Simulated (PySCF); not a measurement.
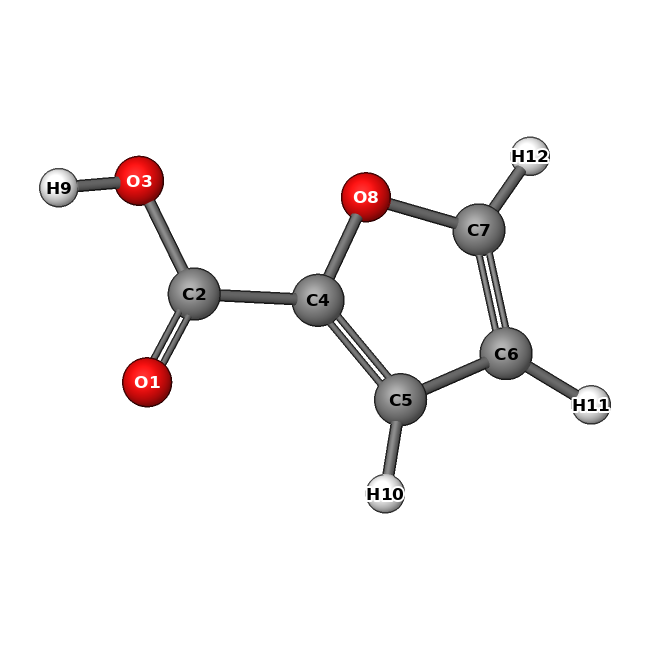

The questions are on isotropic NMR shieldings of the H atoms. The computed structure is the end point of a PBE0-D3(BJ)/def2-SVP optimisation. No frequency run is at hand to confirm it as a minimum. Level of theory: GIAO CAM-B3LYP/pcSseg-1 NMR shielding, non-relativistic, gas phase (PySCF 2.14.0).

Q: Which H atom is the most shielded (lowest chemical shift)?

A: H9 (25.58 ppm).

Q: Which H atom is the least shielded (highest chemical shift)?

A: H10 (23.74 ppm).

Q: How wide is the range of H shifts?

A: 1.84 ppm.

Give the isotropic NMR shieldings of the H atoms atom by atom.

| atom | σ (ppm) |
| --- | --- |
| H9 | 25.58 |
| H10 | 23.74 |
| H11 | 24.68 |
| H12 | 23.90 |

Time and hardware: the CAM-B3LYP/pcSseg-1 NMR shielding run behind this (12 atoms in its input) needed 21 s (wall time) on one thread (processor not recorded).
